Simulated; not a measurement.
# GePbS2 (ordered alloy on rocksalt lattice): optics inputs, tried as typed

Aim: run 3 optics inputs for GePbS2 (ordered alloy on rocksalt lattice) as typed, and read from each log whether it ends well.

Program: an electronic-structure code. Level of theory: plane waves, PAW; the settings change from run to run, as each input shows. These are calculated values, not measurements.

1 further run of the same task is left out (it didn't finish). Runs told in other sessions of the task aren't counted.

## Step 1: The structure to begin with

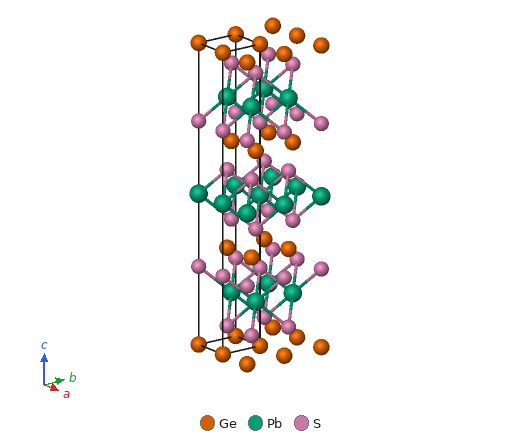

Start, viewed slightly off an axis; germanium orange, lead teal, sulfur pink. 2×2×1 cells are drawn. Atoms on the faces are drawn again on the opposite ones. The cell drawn here is the conventional one.

As a file:

```cif
data_structure
_symmetry_space_group_name_H-M 'P 1'
_symmetry_Int_Tables_number 1
_cell_length_a 7.0180
_cell_length_b 7.0180
_cell_length_c 7.0180
_cell_angle_alpha 33.196
_cell_angle_beta 33.196
_cell_angle_gamma 33.196
_cell_volume 92.23
loop_
_atom_site_label
_atom_site_type_symbol
_atom_site_fract_x
_atom_site_fract_y
_atom_site_fract_z
_atom_site_occupancy
Ge1 Ge 0.00000 0.00000 0.00000 1
Pb1 Pb 0.50000 0.50000 0.50000 1
S1 S 0.25894 0.25894 0.25894 1
S2 S 0.74106 0.74106 0.74106 1
```

Cell and atoms come from an earlier r2SCAN relaxation. No run includes spin-orbit coupling, which matters for Pb.

For scale, an earlier run with the standard settings (PBE, 6×6×6, gaussian width 0.1 eV, scissors 0 eV) gave tallest peak of ε₂: 43.7 at 2.60 eV.

## Step 2: Run 1

Input file input.yaml:

```yaml
crystal:
  lattice:
    - [2.0046970688, 1.1574123923, 6.6252422554]
    - [-2.0046970688, 1.1574123923, 6.6252422554]
    - [0.0, -2.3148247846, 6.6252422554]
  atoms:
    - { symbol: Ge, position: [1.0, 0.0, 0.0] }
    - { symbol: Pb, position: [0.5, 0.5, 0.5] }
    - { symbol: S, position: [0.2589414227, 0.2589414227, 0.2589414227] }
    - { symbol: S, position: [0.7410585773, 0.7410585773, 0.7410585773] }
kpoints:
  mp_grid: { grid: [6, 6, 6] }
hamiltonian:
  xc: lda
scf:
  occupations: { method: fermi_dirac, width: 0.02 }
output:
  optics:
    e_range: [0.5, 10]
    de: 0.05
    sigma: 0.03
    scissors: 0
    scheme: gaussian
    drude_damping: 0.2
    bands: { spectra_wanted_up_to: 10 }
```

Launch:

```bash
> dft run input.yaml --threads 4 --pin off --max-ram 3686MiB --backend cpu --events-out ev --progress --plain --runs-dir out
```

Log:

```text
Warning: RAYON_NUM_THREADS=4 ignored (pool sized by the plan → 4); use --threads N
basis.fft_grid_basis auto: the FFT boxes are laid along the combinations [[1, 0, -1], [0, 1, -1], [0, 0, 1]] of the cell's own vectors, 4.009, 4.009 and 7.018 Å long. The dense box has 27×27×48 points. Along the cell's own vectors, as sized, it would have 48×48×48, 3.16 times as many. Of the 12 symmetry operations that the crystal satisfies within crystal.symmetry.tolerance (time reversal apart; of a slab, those that keep its plane) the dense box along the cell's own vectors carries 12, and the one as laid loses 8 of those. basis.fft_grid_basis: typed keeps the cell's own vectors: state it where this run's energies or levels are differenced outside the engine with another run's, or held beside a run that keeps those vectors.
Engine: dft, aarch64-unknown-linux-gnu
Pseudopotentials: kind: paw
Pseudopotential: Ge, paw, valence charge 14, recommended cutoff 420 eV (normal), Ge.paw
Pseudopotential: Pb, paw, valence charge 14, recommended cutoff 420 eV (normal), Pb.paw
Pseudopotential: S, paw, valence charge 6, recommended cutoff 420 eV (normal), S.paw
Functional definition: SPW92
  exchange = slater_x
  correlation = pw_c
Crystal: 4 atoms, lattice volume = 92.234 Å³
Basis set: ecut = 420 eV, 1799 PW (Γ), FFT grids on a1−a3, a2−a3, a3
Bands: 24, of which v1, the nominal top of the filled ones, is band 20 counted from 1 (19 counted from 0)
Symmetry: 12 space group operations
Space group: R-3m (ITA 166), of the structure as read, at distance tolerance 4.5e-5 Å
k-points: 32 of 216
Non-local potential: Ge, projectors of the file, l = 0: 2, l = 1: 2, l = 2: 3, l = 3: 1
Non-local potential: Pb, projectors of the file, l = 0: 2, l = 1: 2, l = 2: 2, l = 3: 2
Non-local potential: S, projectors of the file, l = 0: 2, l = 1: 2, l = 2: 2
PAW form: soft (Blöchl's): semilocal exchange-correlation on the pseudo side does not see the compensation charge
PAW frozen core: Ge, regenerated for the run's functional, and the local potential with it (the file was generated under x = pbe(κ = 0.804, μ = 0.2195149727645171), c = pbe(β = 0.06672455060314922))
PAW frozen core: Pb, regenerated for the run's functional, and the local potential with it (the file was generated under x = pbe(κ = 0.804, μ = 0.2195149727645171), c = pbe(β = 0.06672455060314922))
PAW frozen core: S, regenerated for the run's functional, and the local potential with it (the file was generated under x = pbe(κ = 0.804, μ = 0.2195149727645171), c = pbe(β = 0.06672455060314922))
PAW one-centre angular grid: Ge, 590 points (default); XC on 64 Gauss nodes
PAW one-centre angular grid: Pb, 590 points (default); XC on 64 Gauss nodes
PAW one-centre angular grid: S, 110 points (default); XC on 64 Gauss nodes
Initial density: superposition of atomic densities (neutral atoms: chi_scale 0, normalization atom), corrected by the library's trained network
Initial wavefunctions: pseudopotential atomic-orbital guess
Functional: x = slater, c = lda
SCF iter   1: F=—  HF=-17558.588229 eV  |F-HF|=—  |Δ(HF+E_count)|=         —  Δρ=5.13e-3  dr2=2.88e-2  ethr=1.77e-3  ⟨swp⟩=6.6  Hψ=3614  notcnv=0
preconditioner: auto → Resta (q_TF=auto, 2.374 Å⁻¹)  ε∞=4.1  [insulator: Δε(μ)=0.132 eV  Ē_g=12.008 eV  σ=0.020 eV  W_gap=0.54  n_scr=22 (ndim 8)  ℏωp=21.2 eV  f_vac=0.000  D(μ)=0.78/eV (n_scr^D=2)  ε∞_Penn≈4.1]
SCF iter   2: F=—  HF=-17558.577130 eV  |F-HF|=—  |Δ(HF+E_count)|=   1.11e-2  Δρ=2.36e-3  dr2=3.92e-3  ethr=7.20e-5  ⟨swp⟩=2.1  Hψ=1290  notcnv=0
preconditioner: auto → Kerker (q_TF=auto, 2.374 Å⁻¹)  [metal: Δε(μ)=0.027 eV  Ē_g=12.031 eV  σ=0.020 eV  W_gap=0.33  n_scr=22 (ndim 8)  ℏωp=21.2 eV  f_vac=0.000  D(μ)=0.68/eV (n_scr^D=2)]
SCF iter   3: F=—  HF=-17558.575701 eV  |F-HF|=—  |Δ(HF+E_count)|=   1.43e-3  Δρ=5.84e-4  dr2=2.34e-4  ethr=9.80e-6  ⟨swp⟩=2.0  Hψ=1335  notcnv=0
SCF iter   4: F=—  HF=-17558.575630 eV  |F-HF|=—  |Δ(HF+E_count)|=   7.15e-5  Δρ=1.38e-4  dr2=2.39e-5  ethr=5.85e-7  ⟨swp⟩=2.8  Hψ=1100  notcnv=0
SCF iter   5: F=—  HF=-17558.575624 eV  |F-HF|=—  |Δ(HF+E_count)|=   5.89e-6  Δρ=3.08e-5  dr2=2.53e-6  ethr=5.98e-8  ⟨swp⟩=1.7  Hψ=959  notcnv=0
SCF iter   6: F=—  HF=-17558.575624 eV  |F-HF|=—  |Δ(HF+E_count)|=   3.61e-7  Δρ=9.65e-6  dr2=1.11e-7  ethr=6.34e-9  ⟨swp⟩=2.5  Hψ=1082  notcnv=0
SCF iter   7: F=—  HF=-17558.575624 eV  |F-HF|=—  |Δ(HF+E_count)|=   1.43e-8  Δρ=1.83e-6  dr2=5.96e-9  ethr=2.78e-10  ⟨swp⟩=2.4  Hψ=1330  notcnv=0
SCF iter   8: F=—  HF=-17558.575624 eV  |F-HF|=—  |Δ(HF+E_count)|=  2.73e-10  Δρ=1.10e-6  dr2=1.64e-9  ethr=1.49e-11  ⟨swp⟩=2.0  Hψ=1334  notcnv=0
SCF iter   9: F=—  HF=-17558.575624 eV  |F-HF|=—  |Δ(HF+E_count)|=   1.03e-9  Δρ=4.91e-7  dr2=3.50e-10  ethr=4.10e-12  ⟨swp⟩=2.0  Hψ=1409  notcnv=0
SCF iter  10: F=—  HF=-17558.575624 eV  |F-HF|=—  |Δ(HF+E_count)|=  1.16e-10  Δρ=1.25e-7  dr2=2.50e-11  ethr=1.00e-12  ⟨swp⟩=2.0  Hψ=1346  notcnv=0
SCF iter  11: F=-17558.575624 eV  HF=-17558.575624 eV  |F-HF|=3.64e-12  |Δ(HF+E_count)|=  7.28e-12  Δρ=3.46e-8  dr2=1.71e-12  ethr=1.00e-12  ⟨swp⟩=2.8  Hψ=1594  notcnv=0
SCF 1 converged in 11 iterations: F = -17558.575624 eV  dr2 = 1.71e-12
NSCF: frozen V_eff on 32 k-points
Optics k sum: 0 of 32 k-points
[...]
output.optics: what the bands over the 43 summed would add to eps1, eps2 and the energy-loss function is held between a lower and an upper bound (7 Lanczos steps). eps1, eps2 and their loss function (loss_summed_bands) are given on every row as the summed bands alone make them. Along an axis, on a row where the two bounds hold the loss function to about 1 % of the greater of itself and 0.5 % of |1/eps|, its cell (loss_completed) is given, with the completed eps1 and eps2 that it is formed of (a cell that is left empty reads nan in the table and null in the record). The two bounds hold it so along every axis on all 191 rows up to 10.000 eV. The run works to bound the rows up to 10.000 eV and no higher ones: a peak of the loss function over that energy may be left empty with no warning. To have the run work for it, set output.optics.bands.spectra_wanted_up_to to a higher energy. perfect_screening_sum, loss_f_sum_n_eff and, beside carriers, perfect_screening_limit are those of loss_summed_bands: over the bounded function the two sums would run over rows that are not all bounded, and lack what the bands left out lay past the top of the energy grid. Bounded is said of the bands left out alone, which are those that the basis at basis.ecutwfc holds: it says nothing of that cutoff, of the k-point mesh, of what the sum inside its cells errs by (eps2_relative_error), of the factors of all_electron_strengths, nor of how far the SCF is converged. The bands left out are taken at the k-points, and what their mean over the points' cells stands off that by is in neither bound: the run's estimate of it, which the test of a row counts in, is 0.01 % of |eps| at the most among the values given; where the mean stood off by over 0.5 % the points' spread read 0.1 to 3 times that
SCF converged after 11 iterations
Free energy (F): -17558.575624 eV
Harris-Foulkes:  -17558.575624 eV  (|F-HF|=3.64e-12)
Internal energy: -17558.574880 eV  (E = F + TS)
E sigma→0 (E₀):  -17558.575252 eV
Entropy (-TS):   -0.000745 eV (-0.186 meV/atom)
Fermi energy:    8.237396 eV
--- Per-component energies (eV) ---
  E_band       = -208.924470
  E_kinetic    = 608.986048
  E_local      = -3761.619681  (includes V_loc(G=0)·N_el)
  E_nonlocal   = 828.695820
  E_hartree    = 1568.289733
  E_xc         = -486.377882
  E_vxc        = -373.128642  (∫ρ·V_xc dr)
  E_paw        = -13172.522990  (= ΣΔE_a)
  E_vpaw       = -648.437810  (= ΣTr[D̂ρ^β])
  E_aug_tail   = 0.000360  (compensation charges beyond the density's cutoff)
  E_ewald      = -3146.163296
  E_core_change = 2.137008  (= ΣΔE_core)
  E_smearing   = -0.000745  (= −TS)
  E_closure    = 0.000000  (closes the sum)
  Σ components = -17558.575624   (vs F -17558.575624, Δ=0.00e0)
--- Band table (eV; the first three rows and the last of 32) ---
  k-point 0: bands = ["-16.7812", "-16.7812", "-16.7809", "-16.7761", "-16.7761", "-8.7656", "-8.7656", "-8.7338", "-8.7015", "-8.7015", "-5.9483", "-4.4410", "-1.1300", "2.5417", "5.8465", "5.8725", "5.8725", "6.1621", "6.1621", "8.2017", "8.3885", "9.6266", "9.6266", "12.9756"]
  k-point 1: bands = ["-16.7823", "-16.7809", "-16.7802", "-16.7763", "-16.7753", "-8.7800", "-8.7469", "-8.7236", "-8.7170", "-8.7036", "-5.7010", "-4.3154", "-0.8531", "1.7134", "4.5216", "5.5158", "5.7888", "5.9431", "6.6449", "7.1161", "9.5660", "10.2479", "10.7402", "11.6684"]
  k-point 2: bands = ["-16.7847", "-16.7807", "-16.7793", "-16.7760", "-16.7732", "-8.8208", "-8.7459", "-8.7215", "-8.6956", "-8.6923", "-5.0304", "-4.1024", "-0.3680", "0.4756", "3.1421", "4.9966", "5.3134", "5.5406", "5.9971", "6.6537", "9.9317", "10.7717", "11.2350", "11.8538"]
  k-point 31: bands = ["-16.7812", "-16.7812", "-16.7809", "-16.7761", "-16.7761", "-8.7656", "-8.7656", "-8.7324", "-8.7015", "-8.7015", "-5.5038", "-5.2118", "0.2341", "1.0706", "5.9655", "5.9655", "5.9882", "5.9882", "6.6319", "7.4069", "9.8791", "10.5137", "10.5137", "10.9063"]
```

Run time: 54 s. Hardware: 4 threads of Arm Neoverse V1, shared host; peak memory 0.93 GiB.

optics.tsv begins:

```
# eps2_relative_error = 0.0026
# drude_weight_relative_error = 0.2527
# drude_damping_ev = 2e-1
# drude_plasma_energy_squared_ev2(xx yy zz xy xz yz) = 0.018181 0.018181 0.010708 0.000000 -0.000000 0.000000
# drude_plasma_energy_ev(xx yy zz) = 0.134836 0.134836 0.103478
# f_sum_n_eff(xx yy zz) = 21.194526 21.194526 21.213274 of n_electrons = 40.000000
# n_bands = 43
# n_bands_set_by = photon_energy
# valid_up_to_ev = 16.335344
```

The dielectric function from optics.tsv (yy equals xx), one row in 5 (narrow peaks fall between the rows):

```
E (eV)  ε₂ xx  ε₂ zz   ε₁ xx   ε₁ zz
  0.50   4.41   4.62   27.18   29.46
  0.75   5.51   6.04   27.83   29.94
  1.00   7.33   8.12   28.87   31.00
  1.25  10.25  10.98   30.76   32.93
  1.50  14.38  18.89   30.50   35.29
  1.75  18.36  23.84   31.37   31.88
  2.00  25.93  31.00   33.14   30.95
  2.25  40.36  41.21   25.76   21.59
  2.50  48.71  51.41   10.66   11.47
  2.75  35.74  37.33   -2.54   -7.93
  3.00  30.50  28.34  -11.50  -15.49
  3.25  21.11  18.88  -11.99  -14.16
  3.50  17.89  14.81   -9.82  -10.63
  3.75  14.61  13.39  -10.31  -10.04
  4.00  11.04   9.87   -9.97  -10.00
  4.25   8.90   7.87   -8.96   -8.74
  4.50   7.57   6.69   -7.97   -7.73
  4.75   5.55   4.80   -6.99   -6.67
  5.00   4.70   4.02   -5.61   -5.46
  5.25   4.36   3.26   -4.60   -4.16
  5.50   3.83   3.29   -4.12   -3.08
  5.75   3.48   3.36   -3.71   -2.64
  6.00   2.90   3.27   -3.12   -2.24
  6.25   2.46   3.06   -2.52   -1.97
  6.50   2.37   2.93   -1.71   -1.58
  6.75   2.48   2.88   -1.07   -1.18
  7.00   2.74   2.85   -0.53   -0.48
  7.25   3.26   3.81    0.00   -0.11
  7.50   4.48   4.00   -1.06   -1.13
  7.75   3.27   3.17   -1.25   -0.69
  8.00   3.34   3.88   -0.90   -0.67
  8.25   3.62   3.96   -0.78   -1.03
  8.50   3.54   3.60   -1.24   -1.75
  8.75   3.65   3.55   -1.38   -1.45
  9.00   3.07   2.81   -2.20   -2.10
  9.25   2.47   2.54   -1.69   -1.86
  9.50   2.65   2.40   -1.64   -1.71
  9.75   2.39   2.20   -1.63   -1.56
 10.00   2.31   2.33   -1.63   -1.42
```

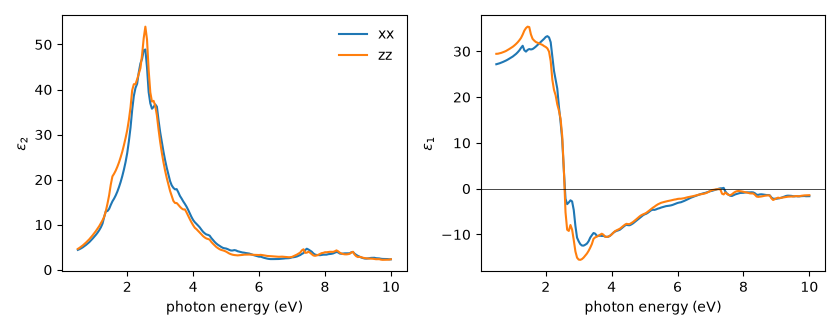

Imaginary (left) and real part (right) of the dielectric function.

Tallest peaks of ε₂ (mean of the periodic axes): 50.6 at 2.55 eV, 36.6 at 2.85 eV, 16.9 at 3.50 eV.

[end of part 1 of 3]
